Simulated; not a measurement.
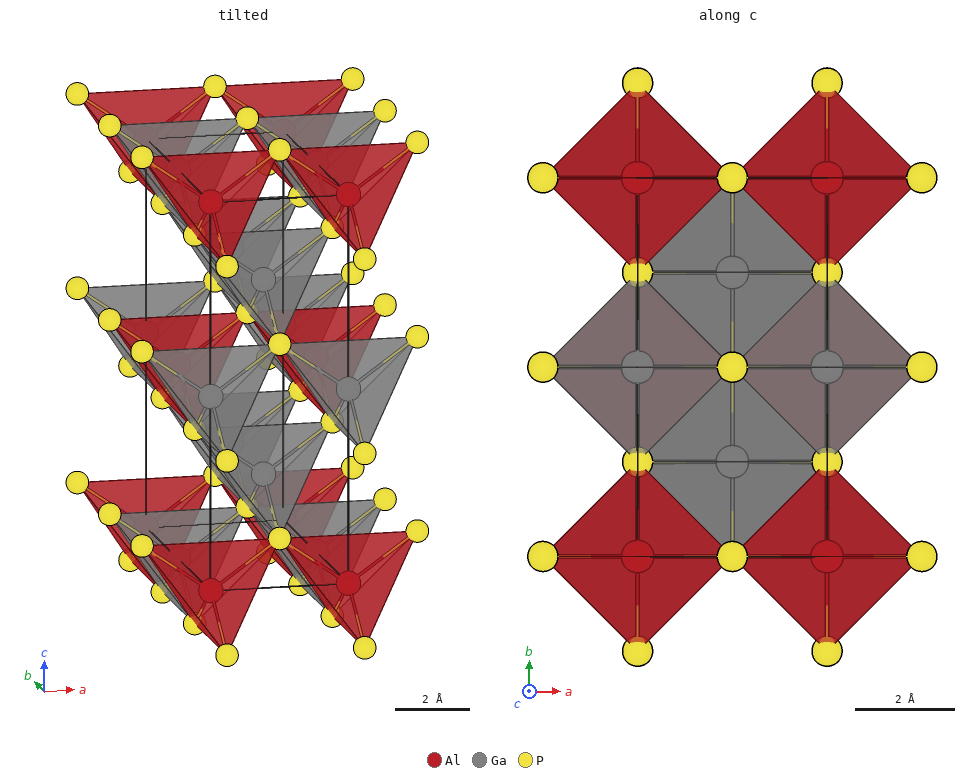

We look at a polyhedral model of the crystal slightly off an axis and along the c axis. The conventional unit cell is outlined; an atom on or near a face, edge or corner is repeated at each equivalent position. Some neighbours outside the box are added.

AlGa3P4, space group Amm2 (No. 38), a = 3.862 Å, b = 7.721 Å, c = 10.910 Å, α = 90.00°, β = 90.00°, γ = 90.00°. The model was built from a structure type filled with these elements by a generator (whether the compound takes this form wasn't checked). Earlier steps of the study, as a rule a relaxation of our own, may have changed the cell and positions, so they can lie some per cent off the listed ones. An electronic-structure calculation with the program was run on it.

This one geometry was computed with an electronic-structure code (DFT, plane waves, PAW) at five levels of theory: PBE, HSE06, r2SCAN, PBE0 and PBE with spin-orbit coupling. It was relaxed beforehand with r2SCAN.

> Which level gives the highest pressure at this volume, and what does that say about its equilibrium volume?

Highest: PBE (2.2 GPa) and PBE with spin-orbit coupling (2.2 GPa), which points to the largest equilibrium volume. Lowest, with the smallest volume: HSE06 (0.5 GPa), r2SCAN (0.0 GPa) and PBE0 (0.3 GPa). Levels within 0.5 GPa of each other can't be told apart.

> How does the band gap change with the level of theory?

PBE with spin-orbit coupling: a gap of 1.55 eV, indirect; PBE: a gap of 1.57 eV, indirect; r2SCAN: a gap of 1.87 eV, indirect; HSE06: a gap of 2.26 eV, indirect; PBE0: a gap of 2.94 eV, indirect.

> Collect the results in a table.

| level | cutoff (eV) | k-mesh of the run's cell | gap (eV) | pressure (GPa) |
| --- | --- | --- | --- | --- |
| PBE | 420 | 6×4×4 | 1.57 | 2.2 |
| HSE06 | 420 | 4×2×2 | 2.26 | 0.5 |
| r2SCAN | 500 | 6×4×4 | 1.87 | 0.0 |
| PBE0 | 420 | 4×2×2 | 2.94 | 0.3 |
| PBE with spin-orbit coupling | 420 | 6×4×4 | 1.55 | 2.2 |

Gaps are taken on the k-mesh, the band path or extra points of each run.

Cost: 5 timed runs behind this (inputs of 8 atoms) took 8 to 53 s of wall time each (median 27 s), on 4 threads of Intel Xeon at 2.6 GHz (Ice Lake). For example: r2SCAN single point, 8 s; PBE band structure, 9.8 s; HSE06 single point, 52 s; PBE0 single point, 53 s. Launch command: `dft run input.yaml --threads 4 --pin off --max-ram 6451MiB --backend cpu --events-out ev --progress --plain --runs-dir out`. The times give a sense of scale, and aren't a controlled comparison. The hosts were shared, and the program was a development build.
